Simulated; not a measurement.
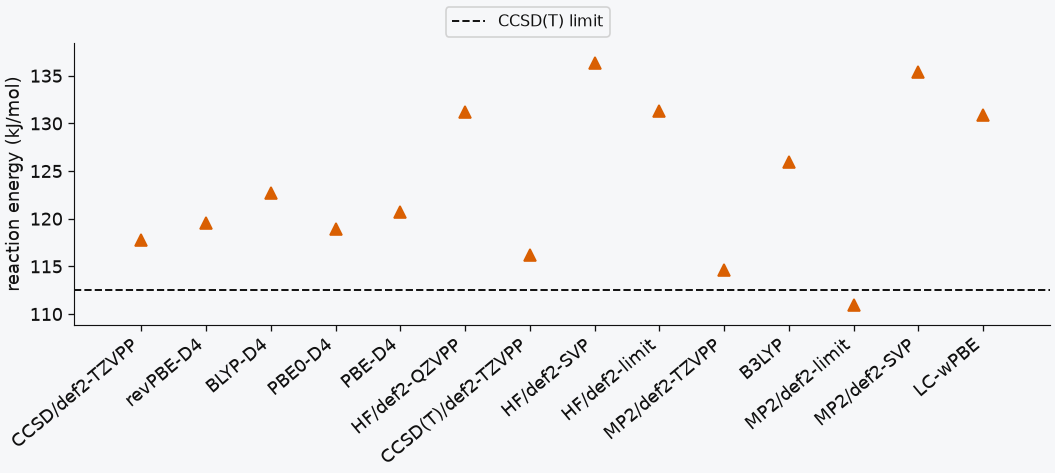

Electronic reaction energy of ScHOClF ([OH][Sc]([F])[Cl]) + NH₃ (N) → ScNH₃OCl ([NH2][Sc]([OH])[Cl]) + HF (F) (SMILES in brackets) at several levels (functionals in def2-TZVPP unless a basis is named), isolated molecules at PBE0-D4 triple-zeta geometries, minima by their frequencies, no zero-point or thermal terms. The line is frozen-core CCSD(T) at the basis limit (MP2 extrapolated from triple and quadruple zeta, plus CCSD(T) less MP2 in a smaller set). No dispersion term is added to B3LYP and LC-wPBE. The distance of CCSD/def2-TZVPP, CCSD(T)/def2-TZVPP, HF/def2-SVP, MP2/def2-TZVPP and MP2/def2-SVP to the limit includes basis error.

Question: Which level comes closest to the line (CCSD(T) limit), and which misses most?

Answer: Closest MP2/def2-limit (110.9 kJ/mol), against 112.5 kJ/mol; farthest HF/def2-SVP (136.4 kJ/mol).

Question: Give the values.

Answer:
| level | kJ/mol | less CCSD(T) limit |
| --- | --- | --- |
| CCSD/def2-TZVPP | 117.7 | 5.3 |
| revPBE-D4 | 119.6 | 7.1 |
| BLYP-D4 | 122.7 | 10.2 |
| PBE0-D4 | 119.0 | 6.5 |
| PBE-D4 | 120.7 | 8.2 |
| HF/def2-QZVPP | 131.2 | 18.7 |
| CCSD(T)/def2-TZVPP | 116.2 | 3.7 |
| HF/def2-SVP | 136.4 | 23.9 |
| HF/def2-limit | 131.4 | 18.9 |
| MP2/def2-TZVPP | 114.6 | 2.2 |
| B3LYP | 125.9 | 13.5 |
| MP2/def2-limit | 110.9 | −1.6 |
| MP2/def2-SVP | 135.4 | 23.0 |
| LC-wPBE | 130.8 | 18.4 |
| CCSD(T) limit | 112.5 | 0.0 |

Known limits of this run: no scalar relativity up to krypton; outer-core shells are correlated without core-valence functions, which makes the correlated values less sure.
